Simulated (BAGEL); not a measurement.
# CH8GeSSi+ (SMILES [SiH3][CH]([SH+])[GeH3]) at RASCI/ANO-RCC-VTZP (DKH2, density fitting with qzvpp-jkfit, Cartesian functions, max holes 2, max particles 1, ras first 32, ras sizes (5, 4, 5))

What is the energy difference between two shapes of CH8GeSSi+ at RASCI/ANO-RCC-VTZP (DKH2, density fitting with qzvpp-jkfit, Cartesian functions, max holes 2, max particles 1, ras first 32, ras sizes (5, 4, 5))? 

The calculation is run with BAGEL 1.2.2.

### Step 1. Starting point

CH8GeSSi+: 12 atoms, total charge +1, spin state doublet. As SMILES, `[SiH3][CH]([SH+])[GeH3]`. Geometry: a GFN2-xTB relaxation, a rough one for these elements and not checked as a minimum.

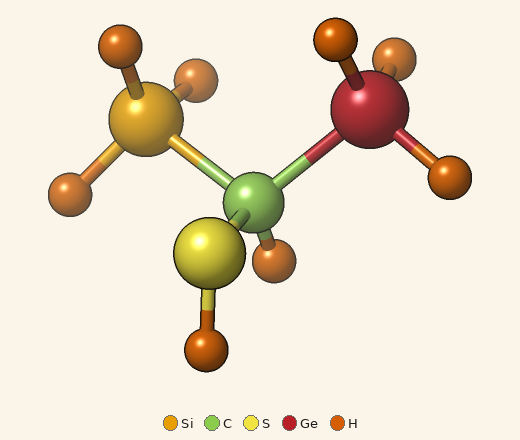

Viewed from a chosen angle; silicon amber, carbon green, sulfur yellow, germanium red, hydrogen orange.

### Step 2. A single-point energy at RASCI/ANO-RCC-VTZP (DKH2, density fitting with qzvpp-jkfit, Cartesian functions, max holes 2, max particles 1, ras first 32, ras sizes (5, 4, 5))

The input, calc.json:

```json
{ "bagel" : [

{
  "title" : "molecule",
  "basis" : "ano-rcc-vtzp.json",
  "df_basis" : "qzvpp-jkfit",
  "angstrom" : false,
  "cartesian" : true,
  "dkh" : true,
  "finite_nucleus" : true,
  "geometry" : [
    { "atom" : "Si", "xyz" : [    -1.96480494,     2.51860808,    -0.77355939 ] },
    { "atom" : "C", "xyz" : [    -0.36501950,    -0.47390552,     0.96903266 ] },
    { "atom" : "S", "xyz" : [     1.34894320,     0.57232245,     3.60123218 ] },
    { "atom" : "Ge", "xyz" : [     2.03839088,    -2.09230477,    -1.57865831 ] },
    { "atom" : "H", "xyz" : [    -3.20849040,     1.33038609,    -2.93223134 ] },
    { "atom" : "H", "xyz" : [    -3.64713363,     3.43780866,     1.21760723 ] },
    { "atom" : "H", "xyz" : [     0.15346466,     4.18625359,    -1.35712571 ] },
    { "atom" : "H", "xyz" : [    -1.85782755,    -1.76252866,     1.53991892 ] },
    { "atom" : "H", "xyz" : [    -0.05894056,    -0.41917905,     5.46960440 ] },
    { "atom" : "H", "xyz" : [     4.11650380,    -0.24494630,    -2.00692694 ] },
    { "atom" : "H", "xyz" : [     0.51181342,    -2.62254302,    -3.88438874 ] },
    { "atom" : "H", "xyz" : [     2.93311951,    -4.42995267,    -0.26448607 ] }
  ]
},

{ "title" : "hf", "charge" : 2 },

{ "title" : "ras", "nstate" : 3, "active" : [[32, 33, 34, 35, 36], [37, 38, 39, 40], [41, 42, 43, 44, 45]], "max_holes" : 2, "max_particles" : 1, "charge" : 1, "nspin" : 1, "thresh" : 1.0e-7 }

]}
```

The basis set ANO-RCC-VTZP is read from a file made from the Basis Set Exchange's data (not shown).

Launch:

```sh
$ BAGEL_NUM_THREADS=1 BAGEL calc.json > calc.out
```

What it wrote:

```text
* using 1 threads per process

  ===============================================================
  ===============================================================

  Cartesian basis functions are used
  *** Geometry ***

  { "atom" : "Si", "xyz" : [     -1.964805,      2.518608,     -0.773559 ] },
  { "atom" : "C", "xyz" : [     -0.365019,     -0.473906,      0.969033 ] },
  { "atom" : "S", "xyz" : [      1.348943,      0.572322,      3.601232 ] },
[... 8 lines of this table left out ...]
  { "atom" : "H", "xyz" : [      2.933120,     -4.429953,     -0.264486 ] },

  Number of auxiliary basis functions:      930

  Since a DF basis is specified, we compute 2- and 3-index integrals:
    o Being stored without compression. Storage requirement is 0.592 GB

  Number of basis functions:      282
  Number of electrons      :       76

    * METHOD: MOLECULE                            18.72

  *** RHF ***

  === Nuclear Repulsion ===
   422.9784402910

      * DIIS with orbital gradients will be used.

[... 6 lines left out ...]
    * SCF iteration converged.
[... 1 line left out ...]
    * Permanent dipole moment:
[... 149 lines left out ...]
      9  0 *   -2783.32394102     2.94e-08      0.48
      9  1 *   -2783.18272679     6.28e-08      0.00
      9  2     -2783.15392341     5.98e-07      0.00
                 * taskaa                                      0.02
                 * taskbb                                      0.04
                 * taskab                                      0.08

     10  0 *   -2783.32394102     2.94e-08      0.21
     10  1 *   -2783.18272679     6.18e-08      0.00
     10  2     -2783.15392342     1.83e-07      0.00
                 * taskaa                                      0.03
                 * taskbb                                      0.05
                 * taskab                                      0.40

     11  0 *   -2783.32394102     2.93e-08      0.48
     11  1 *   -2783.18272679     6.19e-08      0.00
     11  2 *   -2783.15392342     5.60e-08      0.00

     * ci vector   0, <S^2> = 0.7500, E =    -2783.32394102
       22222-2a..-.....    -0.9812890660
       2a222-22..-.....     0.0913872729
       22222-a2..-.....     0.0810023865

     * ci vector   1, <S^2> = 0.7500, E =    -2783.18272679
       2a222-22..-.....     0.6686996150
       22222-a2..-.....     0.6076800571
       222a2-22..-.....    -0.3685511165
       22222-2a..-.....     0.1365718725

     * ci vector   2, <S^2> = 0.7500, E =    -2783.15392342
       a2222-22..-.....     0.8021914825
       222a2-22..-.....    -0.5117109003
       22222-a2..-.....    -0.1973816188
       2222a-22..-.....     0.1282535117
       2a222-22..-.....    -0.1152902019
       22222-2.a.-.....     0.0686254771

    * METHOD: RAS                                 24.14

  ===============================================================
```

It took 3.3 min on 1 thread of Intel Xeon at 2.50GHz (Skylake/Cascade Lake), shared host; peak memory 1.1 GiB.

The roots found:

| excited state | energy (eV) |
| --- | --- |
| 1 | 3.843 |
| 2 | 4.626 |

### Step 3. The distorted shape

The input, rasci.json:

```json
{ "bagel" : [

{
  "title" : "molecule",
  "basis" : "ano-rcc-vtzp.json",
  "df_basis" : "qzvpp-jkfit",
  "angstrom" : false,
  "cartesian" : true,
  "dkh" : true,
  "finite_nucleus" : true,
  "geometry" : [
    { "atom" : "Si", "xyz" : [ -1.94572249,  2.52709106, -0.90573817 ] },
    { "atom" : "C", "xyz" : [ -0.37018790, -0.40179546,  0.87527579 ] },
    { "atom" : "S", "xyz" : [  1.33586441,  0.70099013,  3.57851956 ] },
    { "atom" : "Ge", "xyz" : [  2.07778789, -2.01246006, -1.64099281 ] },
    { "atom" : "H", "xyz" : [ -3.20418938,  1.30971060, -2.91336242 ] },
    { "atom" : "H", "xyz" : [ -3.72154348,  3.41033582,  1.19177468 ] },
    { "atom" : "H", "xyz" : [  0.11694003,  4.21927467, -1.42032949 ] },
    { "atom" : "H", "xyz" : [ -1.94397638, -1.66078391,  1.50192031 ] },
    { "atom" : "H", "xyz" : [ -0.09554266, -0.41106645,  5.45939799 ] },
    { "atom" : "H", "xyz" : [  4.18642556, -0.19245916, -2.00551153 ] },
    { "atom" : "H", "xyz" : [  0.45035953, -2.63607157, -3.89291896 ] },
    { "atom" : "H", "xyz" : [  3.01111795, -4.40208677, -0.22699957 ] }
  ]
},
{
  "title" : "hf",
  "charge" : 2
},
{
  "title" : "ras",
  "nstate" : 3,
  "active" : [[32, 33, 34, 35, 36], [37, 38, 39, 40], [41, 42, 43, 44, 45]],
  "max_holes" : 2,
  "max_particles" : 1,
  "charge" : 1,
  "nspin" : 1,
  "thresh" : 1.0e-7
}

]}
```

The basis set ANO-RCC-VTZP is read from a file made from the Basis Set Exchange's data (not shown).

Launch:

```sh
$ BAGEL_NUM_THREADS=1 BAGEL rasci.json > rasci.out
```

What it wrote:

```text
* using 1 threads per process

  ===============================================================
  ===============================================================

  Cartesian basis functions are used
  *** Geometry ***

  { "atom" : "Si", "xyz" : [     -1.945722,      2.527091,     -0.905738 ] },
  { "atom" : "C", "xyz" : [     -0.370188,     -0.401795,      0.875276 ] },
  { "atom" : "S", "xyz" : [      1.335864,      0.700990,      3.578520 ] },
[... 8 lines of this table left out ...]
  { "atom" : "H", "xyz" : [      3.011118,     -4.402087,     -0.227000 ] },

  Number of auxiliary basis functions:      930

  Since a DF basis is specified, we compute 2- and 3-index integrals:
    o Being stored without compression. Storage requirement is 0.592 GB

  Number of basis functions:      282
  Number of electrons      :       76

    * METHOD: MOLECULE                            19.53

  *** RHF ***

  === Nuclear Repulsion ===
   421.1324501326

      * DIIS with orbital gradients will be used.

[... 6 lines left out ...]
    * SCF iteration converged.
[... 1 line left out ...]
    * Permanent dipole moment:
[... 149 lines left out ...]
      9  0 *   -2783.31817706     3.37e-08      0.49
      9  1 *   -2783.18725667     9.02e-08      0.00
      9  2     -2783.15084298     7.74e-07      0.00
                 * taskaa                                      0.04
                 * taskbb                                      0.25
                 * taskab                                      0.30

     10  0 *   -2783.31817706     3.36e-08      0.74
     10  1 *   -2783.18725667     8.80e-08      0.00
     10  2     -2783.15084299     2.51e-07      0.00
                 * taskaa                                      0.06
                 * taskbb                                      0.10
                 * taskab                                      0.10

     11  0 *   -2783.31817706     3.36e-08      0.26
     11  1 *   -2783.18725667     8.80e-08      0.00
     11  2 *   -2783.15084300     8.44e-08      0.00

     * ci vector   0, <S^2> = 0.7500, E =    -2783.31817706
       22222-2a..-.....    -0.9794931341
       22222-a2..-.....     0.1076134250
       2a222-22..-.....    -0.0813610712
       222a2-22..-.....     0.0554360954

     * ci vector   1, <S^2> = 0.7500, E =    -2783.18725667
       22222-a2..-.....    -0.6743390473
       2a222-22..-.....     0.6095055321
       2222a-22..-.....    -0.2173418234
       222a2-22..-.....    -0.2085408475
       22a22-22..-.....    -0.1759757804
       22222-2a..-.....    -0.1466524617

     * ci vector   2, <S^2> = 0.7500, E =    -2783.15084300
       a2222-22..-.....    -0.8305149267
       222a2-22..-.....     0.3833877188
       2222a-22..-.....     0.3346878487
       22222-a2..-.....    -0.1295461318
       22222-2.a.-.....     0.0913603193
       2a222-22..-.....     0.0773692645

    * METHOD: RAS                                 22.68

  ===============================================================
```

Run time: 3.4 min. Hardware: 1 thread of Intel Xeon at 2.50GHz (Skylake/Cascade Lake), shared host; peak memory 1.1 GiB.

The roots found:

| excited state | energy (eV) |
| --- | --- |
| 1 | 3.563 |
| 2 | 4.553 |

### Step 4. Summary of results

At RASCI/ANO-RCC-VTZP (DKH2, density fitting with qzvpp-jkfit, Cartesian functions, max holes 2, max particles 1, ras first 32, ras sizes (5, 4, 5)):

| quantity | value |
| --- | --- |
| first shape: energy of the lowest of 3 roots | -2783.32394 Eh |
| first shape: lowest excitation energy | 3.84 eV |
| distorted shape: energy of the lowest of 3 roots | -2783.31818 Eh |
| distorted shape: lowest excitation energy | 3.56 eV |
| energy change with the atoms displaced | 0.157 eV |

What this shows: With the atoms displaced the energy rises by 0.16 eV (15.1 kJ/mol). The first shape isn't relaxed at this level, so the change isn't measured from a minimum.
